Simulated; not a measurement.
# Simulated STM of Mg(0001)-(√3×√3)R30°-Fe surface alloy, part 3 of 3

What would an STM show on Mg(0001)-(√3×√3)R30°-Fe surface alloy at several biases?

Plane-wave DFT, PBEsol, built-in PAW (the session's first sound run).

So far, work function, upper face (eV): step 2 (relaxing the slab) 3.87.

**3. Band densities for the images (continued)**

Level of this step: plane-wave DFT, PBEsol, built-in PAW; Tersoff-Hamann images.

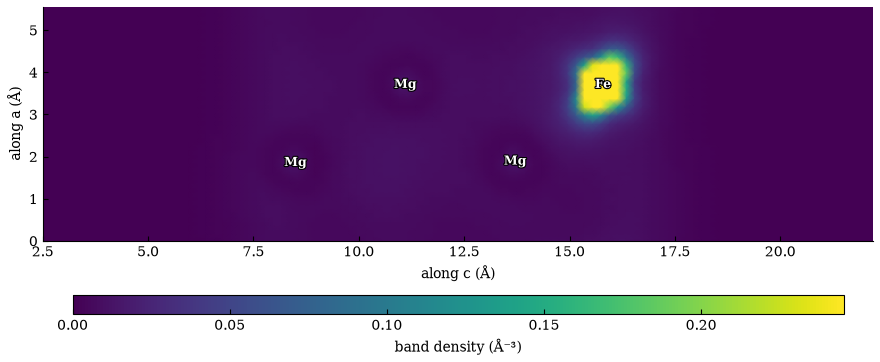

Band density in the ca plane at fractional y = 0.667, with atoms of Mg and Fe within 0.2 Å of it. The far vacuum is left out of the map.

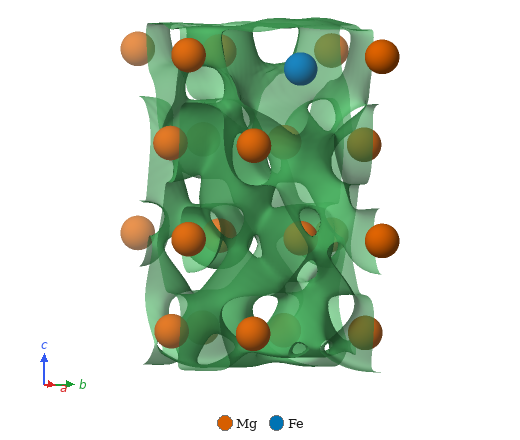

Surface of band density = 0.0073 Å⁻³, which holds about 70 % of the integral of its size.

By hand: a state at energy E under a flat barrier decays with κ = 0.512 √(barrier in eV) Å⁻¹. For the window at +0.05 V the mean barrier is 3.83 − (+0.03) = 3.80 eV, so κ = 1.00 Å⁻¹ for states at the zone centre; the fit gives 1.04 Å⁻¹. It is larger, as for states with momentum along the surface, which decay faster.

Over the biases and setpoints the corrugation runs from 0.016 to 0.38 Å.

**4. The same run with other settings**

A run with a changed input: it repeats the earlier run that gave the images with kpoints.mp_grid.grid from [12, 12, 1] to [3, 3, 1]; its output block differs too.

File input.yaml:

```yaml
crystal:
  lattice:
    - [5.5598830923, 0.0, 0.0]
    - [2.7799415461, 4.815, 0.0]
    - [0.0, 0.0, 25.11956]
  atoms:
    - { symbol: Mg, position: [1.7e-09, 0.3333333317, 0.3383817232] }
    - { symbol: Mg, position: [0.3333333317, 0.6666666667, 0.3383817232] }
    - { symbol: Mg, position: [0.6666666667, 1.7e-09, 0.3383817232] }
    - { symbol: Mg, position: [0.0, 0.0, 0.4421462796] }
    - { symbol: Mg, position: [0.3333333333, 0.3333333333, 0.4421462796] }
    - { symbol: Mg, position: [0.6666666667, 0.6666666667, 0.4421462796] }
    - { symbol: Mg, position: [-0.0060385809, 0.3393719142, 0.5459329967] }
    - { symbol: Mg, position: [0.3393719142, 0.6666666667, 0.5459329967] }
    - { symbol: Mg, position: [0.6666666667, -0.0060385809, 0.5459329967] }
    - { symbol: Mg, position: [0.0, 0.0, 0.6452264398] }
    - { symbol: Mg, position: [0.3333333333, 0.3333333333, 0.6452264398] }
    - { symbol: Fe, position: [0.6666666667, 0.6666666667, 0.6288288768], spin: 3.0 }
magnetization:
  spin_polarized: true
kpoints:
  mp_grid: { grid: [3, 3, 1] }
hamiltonian:
  xc: pbesol
scf:
  occupations: { method: fermi_dirac, width: 0.05 }
  convergence: { dr2_threshold: 1.0e-09 }
  n_extra_bands: 25
efield:
  axis: 3
  dipole_correction: true
  ramp_position: 0.97
  ramp_width: 0.06
output:
  band_densities: [{ e_range: [-0.4, 0] }, { e_range: [0, 0.4] }]
  write_potential: true
  write_density: true
  volumetric_format: npy
```

Started as:

```sh
> dft run input.yaml --threads 4 --pin off --max-ram 6144MiB --backend cpu --events-out ev --progress --plain --runs-dir out
```

Numbers of over 12 decimals in the logs are rounded to 6 here.

What it wrote:

```text
[...]
Crystal: 12 atoms, lattice volume = 672.472 Å³
Basis set: ecut = 420 eV, 13163 PW (Γ)
Bands: 88, of which v1, the nominal top of the filled ones, is band 63 counted from 1 (62 counted from 0)
Symmetry: 6 space group operations
k-points: 3 of 9 (time reversal used)
[...]
Starting moments: Σ|m| = 3 μB on 1 of 12 sites
[...]
SCF iter   1: F=—  HF=-25477.249099 eV  |F-HF|=—  |Δ(HF+E_count)|=         —  Δρ=1.18e-2 (↑7.35e-3 ↓1.18e-2)  dr2=1.39e1  dr2_m=6.15e-2  M=2.525 μB ∫|m|=3.114 μB  β_m=1.00  ethr=3.10e-3  p=0.000 e·Å  D=6.41e-7 V/Å  ΔV_dip=-0.00 eV  dr2_dipole=2.67e0  V_vac-E_F(+/−)=4.88/4.88 eV  ⟨swp⟩=10.5  Hψ=2732  notcnv=0  defer=5
[...]
SCF iter  17: F=-25477.260399 eV  HF=-25477.260399 eV  |F-HF|=3.64e-10  |Δ(HF+E_count)|=  5.46e-11  Δρ=1.54e-7 (↑2.09e-8 ↓1.54e-7)  dr2=3.54e-10  dr2_m=3.14e-11  M=3.465 μB ∫|m|=3.846 μB  ethr=1.00e-12  p=-0.015 e·Å  D=-3.94e-3 V/Å  ΔV_dip=0.10 eV  dr2_dipole=4.52e-11  V_vac-E_F(+/−)=3.89/3.80 eV  ⟨swp⟩=1.0  Hψ=1082  notcnv=0
SCF 1 converged in 17 iterations: F = -25477.260399 eV  dr2 = 3.54e-10
[...]
SCF converged after 17 iterations
Magnetization: 3.4651 μB (64.7326 up, 61.2674 down)
Absolute magnetization: 3.8468 μB (∫|ρ↑−ρ↓|, with the PAW one-centre terms)
[...]
Per-site moments (μB) at R_I (Å): [(0.026818, 1.319268), (0.026818, 1.319268), (0.026818, 1.319268), (0.022496, 1.319268), (0.022496, 1.319268), (0.044606, 1.311480), (0.00402836, 1.140724), (0.00402836, 1.140724), (0.00402836, 1.140724), (-0.028751, 1.285990), (-0.028751, 1.285990), (2.892142, 1.140724)]
Free energy (F): -25477.260399 eV
[...]
Internal energy: -25477.176837 eV  (E = F + TS)
E sigma→0 (E₀):  -25477.218618 eV
Entropy (-TS):   -0.083562 eV (-6.963 meV/atom)
Fermi energy:    0.124634 eV
Dipole field:    D = -0.003932 V/Å  (p = -0.014614 e·Å, saw-weighted, corrected)
Work function:   Φ+ = 3.8945 eV   Φ− = 3.7957 eV
[...]
--- Band table (eV; the first three rows and the last of 6) ---
  k-point 0 ↑: bands = [... 59 lower, -0.1303, -0.1143, -0.1143, -0.0633, -0.0633, 0.4890, 0.4965, 0.6716, ... 21 higher]
  k-point 1 ↑: bands = [... 59 lower, -1.4481, -1.4131, -1.2880, -0.6893, -0.5010, 0.0627, 0.4155, 0.6944, ... 21 higher]
  k-point 2 ↑: bands = [... 59 lower, -2.0625, -1.9155, -1.9155, -0.2405, -0.2341, -0.2341, 1.4055, 1.4326, ... 21 higher]
  k-point 2 ↓: bands = [... 59 lower, -0.4446, 0.0951, 0.0951, 0.4371, 0.4371, 0.6665, 1.6392, 1.6392, ... 21 higher]
--- Band densities, each state counted as filled ---
  window                                       electrons  max residual (eV)  cut levels
  e_range: [-0.4, 0]                 2.000000 + 1.444444             1.3e-6           0
  e_range: [0, 0.4]                  0.888889 + 2.777778             4.1e-6           0
```

The job ended after 31 s (4 threads of Arm Neoverse N1, shared host; peak memory 1.6 GiB; 2 min of CPU time).

| quantity | this run | earlier run | difference |
| --- | --- | --- | --- |
| work function, upper face (eV) | 3.895 | 3.828 | 0.066 |
| work function, lower face (eV) | 3.796 | 3.792 | 0.0037 |
| dipole along the normal (e·Å) | -0.01461 | -0.005379 | -0.0092 |
| total moment (μB) | 3.465 | 2.754 | 0.71 |
| decay constant at -0.4 V (Å⁻¹) | 1.040 | 1.044 | -0.0039 |
| corrugation at -0.4 V, setpoint from 2.5 Å (Å) | 0.2037 | 0.2087 | -0.0050 |
| corrugation at -0.4 V, setpoint from 2.5 Å, polarised tip (Å) | 0.1844 | 0.1757 | 0.0087 |
| decay constant at +0.4 V (Å⁻¹) | 1.069 | 1.015 | 0.054 |
| corrugation at +0.4 V, setpoint from 2.5 Å (Å) | 0.3805 | 0.1764 | 0.20 |

What moves beyond 0.01 in its unit (for the dipole 0.5 % and 5e-5 e·Å, for corrugations under 0.1 Å a tenth of their size): dipole along the normal (-0.00924 e·Å), total moment (+0.712 μB), corrugation at +0.4 V, setpoint from 2.5 Å (+0.204 Å), work function, upper face (+0.0661 eV) and decay constant at +0.4 V (+0.0535 Å⁻¹).

The change shows in the results, which are not taken further.

**5. Varying the input**

Another changed input: it repeats the earlier run that gave the images with scf.mixing.preconditioner to none, scf.occupations.width from 0.05 removed and scf.occupations.method from fermi_dirac to tetrahedron_uncorrected; its output block differs too.

Edit input.yaml of step 4 so:

```diff
@@ -21,3 +21,3 @@
 kpoints:
-  mp_grid: { grid: [3, 3, 1] }
+  mp_grid: { grid: [12, 12, 1] }
 hamiltonian:
@@ -25,5 +25,6 @@
 scf:
-  occupations: { method: fermi_dirac, width: 0.05 }
+  occupations: { method: tetrahedron_uncorrected }
   convergence: { dr2_threshold: 1.0e-09 }
   n_extra_bands: 25
+  mixing: { preconditioner: none }
 efield:
```

What it wrote:

```text
[...]
Crystal: 12 atoms, lattice volume = 672.472 Å³
Basis set: ecut = 420 eV, 13163 PW (Γ)
Bands: 88, of which v1, the nominal top of the filled ones, is band 63 counted from 1 (62 counted from 0)
Symmetry: 6 space group operations
k-points: 19 of 144 (time reversal used)
[...]
Starting moments: Σ|m| = 3 μB on 1 of 12 sites
[...]
SCF iter   1: F=—  HF=-25483.362749 eV  |F-HF|=—  |Δ(HF+E_count)|=         —  Δρ=8.30e-2 (↑1.16e-2 ↓8.30e-2)  dr2=1.33e2  dr2_m=8.23e0  M=0.365 μB ∫|m|=0.538 μB  β_m=0.30  ethr=3.10e-3  p=0.000 e·Å  D=6.41e-7 V/Å  ΔV_dip=-0.00 eV  dr2_dipole=2.29e1  V_vac-E_F(+/−)=5.38/5.38 eV  ⟨swp⟩=10.6  Hψ=16375  notcnv=0  defer=230
[...]
SCF iter  14: F=—  HF=-25477.210239 eV  |F-HF|=—  |Δ(HF+E_count)|=   4.50e-3  Δρ=1.37e-3 (↑7.71e-4 ↓1.37e-3)  dr2=3.52e-2  dr2_m=6.03e-4  M=2.960 μB ∫|m|=3.511 μB  β_m=1.20  ethr=8.04e-6  p=-0.000 e·Å  D=-9.68e-5 V/Å  ΔV_dip=0.00 eV  dr2_dipole=5.66e-3  V_vac-E_F(+/−)=3.85/3.84 eV  ⟨swp⟩=1.9  Hψ=2843  notcnv=0  defer=692
[...]
spin-set hold released at iteration 14 (site moments contracting): the magnetisation degrees of freedom join the quasi-Newton model from the next iteration; the mixer history was flushed
SCF iter  15: F=—  HF=-25477.404719 eV  |F-HF|=—  |Δ(HF+E_count)|=   1.94e-1  Δρ=1.75e-2 (↑1.92e-3 ↓1.75e-2)  dr2=9.59e0  dr2_m=3.97e-1  M=3.509 μB ∫|m|=4.069 μB  β_m=1.20  ethr=8.04e-6  p=-0.062 e·Å  D=-1.67e-2 V/Å  ΔV_dip=0.42 eV  dr2_dipole=3.25e0  V_vac-E_F(+/−)=3.92/3.50 eV  ⟨swp⟩=6.6  Hψ=6472  notcnv=0  defer=697  κ⁻¹=1.0e0(r=1)
[...]
SCF iter  34: F=-25477.217724 eV  HF=-25477.217724 eV  |F-HF|=1.02e-10  |Δ(HF+E_count)|=   2.18e-9  Δρ=2.77e-7 (↑1.96e-7 ↓2.77e-7)  dr2=5.14e-10  dr2_m=3.31e-11  M=3.020 μB ∫|m|=3.556 μB  ethr=1.00e-12  p=-0.005 e·Å  D=-1.22e-3 V/Å  ΔV_dip=0.03 eV  dr2_dipole=1.06e-10  V_vac-E_F(+/−)=3.82/3.79 eV  ⟨swp⟩=12.0  Hψ=15887  notcnv=0
SCF 1 converged in 34 iterations: F = -25477.217724 eV  dr2 = 5.14e-10
[...]
this state was not tested for a lower state beside it, because the mixer in use, unlike msr1, does not test its closes by its own steps (another_mixer; see scf.mixing.algorithm and scf.lower_state_search)
SCF converged after 34 iterations
Magnetization: 3.0204 μB (64.5102 up, 61.4898 down)
Absolute magnetization: 3.5566 μB (∫|ρ↑−ρ↓|, with the PAW one-centre terms)
[...]
Per-site moments (μB) at R_I (Å): [(0.00878331, 1.319268), (0.00878331, 1.319268), (0.00878331, 1.319268), (0.00754148, 1.319268), (0.00754148, 1.319268), (0.020251, 1.311480), (-0.011010, 1.140724), (-0.011010, 1.140724), (-0.011010, 1.140724), (-0.031513, 1.285990), (-0.031513, 1.285990), (2.866971, 1.140724)]
Free energy (F): -25477.217724 eV
[...]
Internal energy: -25477.217712 eV  (E = F + TS)
E sigma→0 (E₀):  -25477.217724 eV
Entropy (-TS):   -0.000012 eV (-0.001 meV/atom)
Fermi energy:    0.157319 eV
Dipole field:    D = -0.001213 V/Å  (p = -0.004507 e·Å, saw-weighted, corrected)
Work function:   Φ+ = 3.8241 eV   Φ− = 3.7936 eV
[...]
--- Band table (eV; the first three rows and the last of 38) ---
  k-point 0 ↑: bands = [... 59 lower, -0.1189, -0.1154, -0.1154, -0.0674, -0.0674, 0.5245, 0.5352, 0.6909, ... 21 higher]
  k-point 1 ↑: bands = [... 59 lower, -0.5450, -0.5313, -0.2338, 0.1440, 0.3684, 0.4211, 0.4768, 0.8805, ... 21 higher]
  k-point 2 ↑: bands = [... 59 lower, -0.9171, -0.8802, -0.4289, -0.2025, 0.0304, 0.1753, 0.9315, 1.0815, ... 21 higher]
  k-point 18 ↓: bands = [... 59 lower, -0.4420, 0.0848, 0.0848, 0.4767, 0.4767, 0.6720, 1.6162, 1.6162, ... 21 higher]
--- Band densities, each state counted as filled ---
  window                                       electrons  max residual (eV)  cut levels
  e_range: [-0.4, 0]                 1.125000 + 1.881944             3.6e-6           0
  e_range: [0, 0.4]                  1.180556 + 2.381944             4.9e-6           0
```

The job ended after 4.6 min (4 threads; peak memory 3.1 GiB).

Numbers from this step:

```yaml
total_moment: 3.020 μB
work_function_upper_face: 3.824 eV
work_function_lower_face: 3.794 eV
dipole_along_the_normal: -0.004507 e·Å
decay_constant_at_minus_0p4_v: 1.043 Å⁻¹
decay_constant_at_plus_0p4_v: 1.016 Å⁻¹
step_between_the_vacuum_levels: 0.03046 eV
```

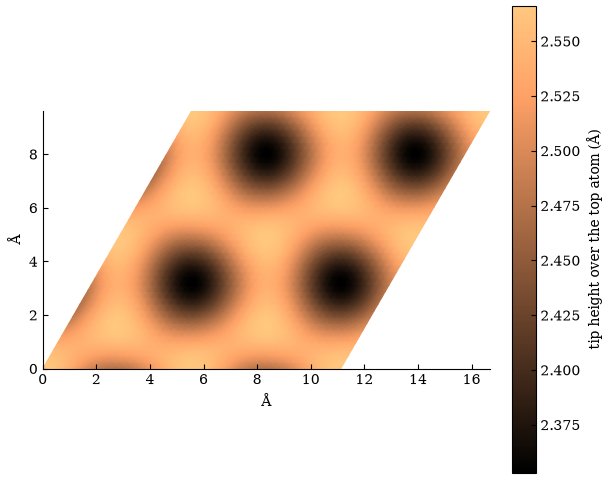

Tip height over the top atom over a1 and a2. Constant current at the density 5.472e-04 e/Å^3, sample bias -0.4 V. The cell is repeated, with its origin at the lower left corner.

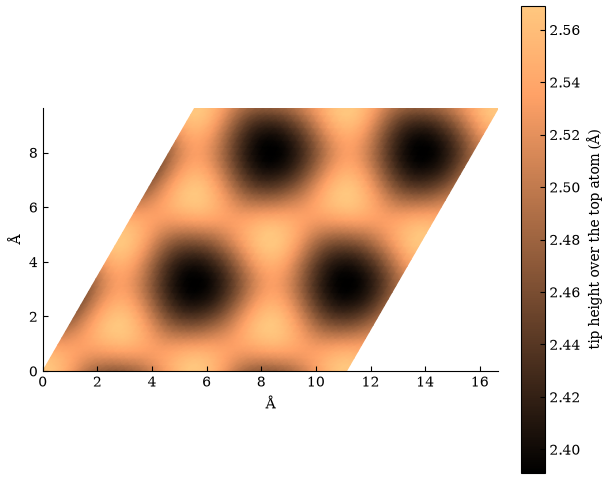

Tip height over the top atom over a1 and a2. Constant current at the density 6.046e-04 e/Å^3, sample bias -0.4 V, tip polarisation 0.4 along the up spin. The cell is repeated, with its origin at the lower left corner.

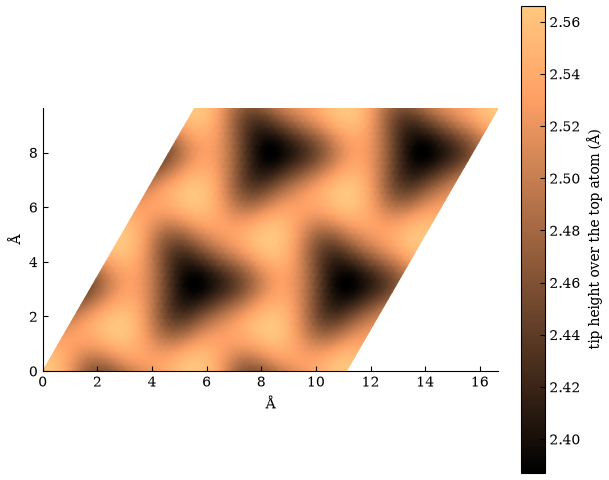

Tip height over the top atom over a1 and a2. Constant current at the density 7.550e-04 e/Å^3, sample bias +0.4 V. The cell is repeated, with its origin at the lower left corner.

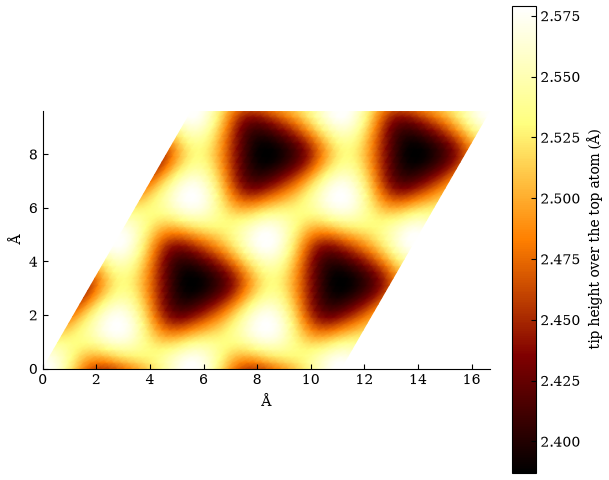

Tip height over the top atom over a1 and a2. Constant current at the density 7.558e-04 e/Å^3, sample bias +0.4 V, tip polarisation 0.4 along the up spin. The cell is repeated, with its origin at the lower left corner.

| quantity | this run | earlier run | difference |
| --- | --- | --- | --- |
| work function, upper face (eV) | 3.824 | 3.828 | -0.0044 |
| work function, lower face (eV) | 3.794 | 3.792 | 0.0015 |
| dipole along the normal (e·Å) | -0.004507 | -0.005379 | 8.7e-4 |
| total moment (μB) | 3.020 | 2.754 | 0.27 |
| decay constant at -0.4 V (Å⁻¹) | 1.043 | 1.044 | -5.6e-4 |
| corrugation at -0.4 V, setpoint from 2.5 Å (Å) | 0.2157 | 0.2087 | 0.0070 |
| corrugation at -0.4 V, setpoint from 2.5 Å, polarised tip (Å) | 0.1799 | 0.1757 | 0.0042 |
| decay constant at +0.4 V (Å⁻¹) | 1.016 | 1.015 | 1.0e-3 |
| corrugation at +0.4 V, setpoint from 2.5 Å (Å) | 0.1806 | 0.1764 | 0.0042 |

What moves beyond 0.01 in its unit (for the dipole 0.5 % and 5e-5 e·Å, for corrugations under 0.1 Å a tenth of their size): dipole along the normal (+0.000873 e·Å) and total moment (+0.267 μB).

**6. Summary of results**

```
work function                                                          : 3.83 eV
filled states, sample bias -0.05 V, setpoint the mean density at 2.5 Å : corrugation 0.35 Å, highest over Mg
filled states, sample bias -0.05 V, setpoint the mean density at 4 Å   : corrugation 0.14 Å, highest over Mg
filled states, sample bias -0.4 V, setpoint the mean density at 2.5 Å  : corrugation 0.21 Å, highest over Mg
filled states, sample bias -0.4 V, setpoint the mean density at 4 Å    : corrugation 0.10 Å, highest over Mg
filled states, sample bias -1.2 V, setpoint the mean density at 2.5 Å  : corrugation 0.38 Å, highest over Mg
filled states, sample bias -1.2 V, setpoint the mean density at 4 Å    : corrugation 0.21 Å, highest over Mg
empty states, sample bias +0.05 V, setpoint the mean density at 2.5 Å  : corrugation 0.078 Å, highest over Mg
empty states, sample bias +0.05 V, setpoint the mean density at 4 Å    : corrugation 0.079 Å, highest over Fe
empty states, sample bias +0.4 V, setpoint the mean density at 2.5 Å   : corrugation 0.18 Å, highest over Mg
empty states, sample bias +0.4 V, setpoint the mean density at 4 Å     : corrugation 0.090 Å, highest over Mg
empty states, sample bias +1.2 V, setpoint the mean density at 2.5 Å   : corrugation 0.087 Å, highest over Mg
empty states, sample bias +1.2 V, setpoint the mean density at 4 Å     : corrugation 0.016 Å, highest over Fe
```

What this shows: The bright spots lie over Mg in the filled states and over Mg or, by bias and height, over Fe in the empty states, with corrugations from 0.016 to 0.38 Å. Between 3 and 5 Å the density falls as exp(−2κz) with κ from 0.99 to 1.07 Å⁻¹, so the current drops by a factor of 7.2 to 8.5 per ångström. A spin-polarised tip changes the corrugation; over all biases run the largest change is from 0.38 to 0.29 Å. Windows of 0.1 eV or less hold few states of the mesh, so their images are sensitive to sampling. The Tersoff-Hamann model takes an s-wave tip and leaves out forces between tip and sample. Images nearer than 3 Å are at the edge of what it can describe. The in-plane cell was held at the value typed in, not relaxed. The magnetic order is the one reached from the typed start; other orders were not compared.

[Logs are printed without paths, hosts, clocks, repeated set-up lines and the standing remarks that a program may print on its own settings, such as how far it seeks lower states.]

[Hosts, paths, dates, database ids (printed as entryN), source tags and the programs' standing remarks are cut or masked in the printed files.]
